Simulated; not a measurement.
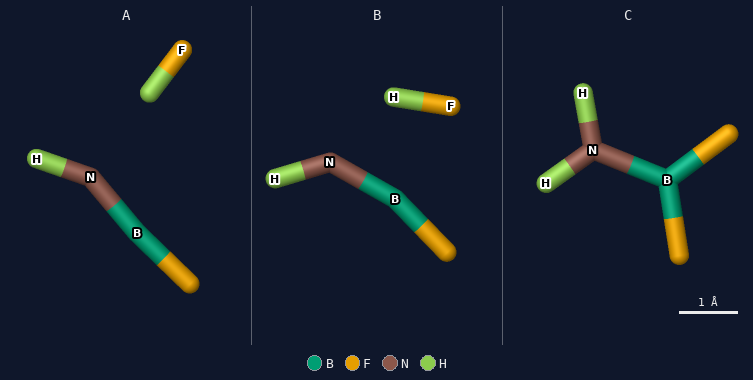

Three geometries of BNH2F2: a saddle point and the two minima that it joins, in shuffled order. The picture is a stick view, seen face on. Sticks join atoms that are closer than about 1.2 times the sum of their covalent radii (a little more with hydrogen).

Stationary points at PBE0-D4/def2-TZVP, single-point energies with CCSD(T)/CBS, PBE-QIDH, B3LYP-D4 (def2-TZVPP where no basis is named). The energies are electronic, without zero-point or thermal terms, and both ends are the minima reached downhill from the saddle, with any fragments still in contact. CCSD(T)/CBS stands for a frozen-core estimate: MP2 correlation extrapolated from def2-TZVPP and def2-QZVPP, CCSD(T) minus MP2 from the smaller set.

### Identify the saddle point and describe the reaction.

Frame B is the saddle point. Counted by bonded pieces, C holds BH₂NF₂ and A holds BHNF + HF. From C over the saddle to A, a bond forms: F–H (2.63 → 1.01 → 0.94 Å). Bonds break: B–F (1.33 → 1.88 → 3.27 Å), H–N (1.00 → 1.58 → 1.79 Å). The saddle has one imaginary mode, 375i cm⁻¹. With CCSD(T)/CBS the barrier is 83.0 kcal/mol from C and 9.5 kcal/mol from A, and A lies 73.5 kcal/mol above C. By Pauling bond orders of the changing bonds the saddle lies closer to A, the higher end, as Hammond's postulate suggests.

| level | barrier from C (kcal/mol) | barrier from A (kcal/mol) | A less C (kcal/mol) |
| --- | --- | --- | --- |
| CCSD(T)/CBS | 83.0 | 9.5 | 73.5 |
| PBE-QIDH | 85.1 | 7.7 | 77.5 |
| B3LYP-D4 | 81.4 | 8.8 | 72.6 |

Against CCSD(T)/CBS, B3LYP-D4 comes closest on the barrier from C (−1.6 kcal/mol) and PBE-QIDH misses most (+2.1 kcal/mol).

Time and hardware: 9 of the runs behind this (inputs of 6 atoms) took 1.5 to 62 s of wall time each (median 2.8 s), on 2 threads (processor not recorded). For example: B3LYP-D4/def2-TZVPP (3 runs), 1.5 to 2.2 s each; PBE0-D4/def2-TZVP vibrational analysis (3 runs), 57 to 62 s each. This isn't a like-for-like benchmark. The program was a development build.
